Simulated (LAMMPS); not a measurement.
# From melt to solid: 58SiO₂–21B₂O₃–11Na₂O–11K₂O (mol %) glass

65 atoms are held at 3000 K as a melt and then, over the shaded 135 ps, cooled to 300 K at 20 K/ps at fixed volume, with Guillot and Sator's pair potential (2007) with the boron terms of Wang and co-workers (2018) in LAMMPS; after 10 ps more at zero pressure the cell has 2.32 g/cm³. Dots are single snapshots, and so few atoms make the temperature jump about.

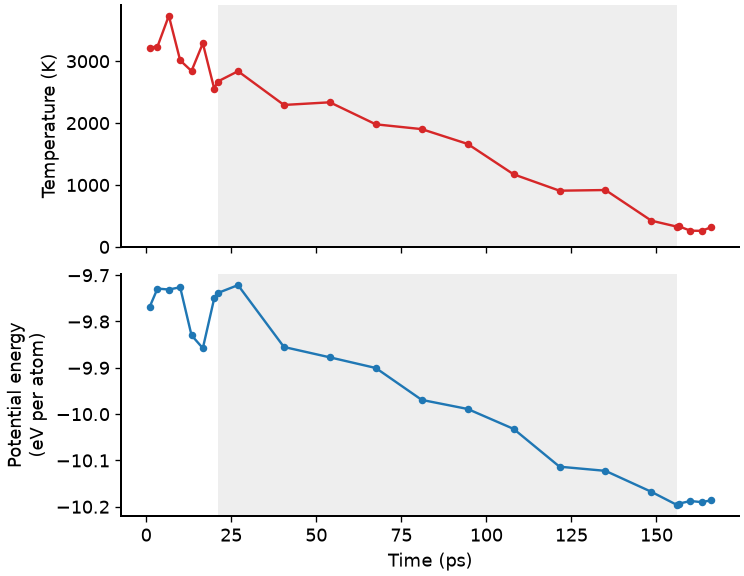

From the melt to the end the potential energy falls by 0.42 eV per atom. Atoms that swing about fixed places lose 3/2 k_B of it for each kelvin, 0.35 eV from the mean 3016 K of the melt to 278 K; the other 0.07 eV goes with the change of structure, and with the wider swings of a melt. 20 K/ps is 2 × 10¹³ K/s, far faster than bulk samples can be quenched.

Unless a measurement is named, the values are calculated.

Cost of the run (LAMMPS, preparing the cell, K4Na4Si11B8O38, 65 atoms): 51 s of wall time on 1 thread of Intel Xeon Platinum 8375C at 2.90GHz (Ice Lake), shared host.
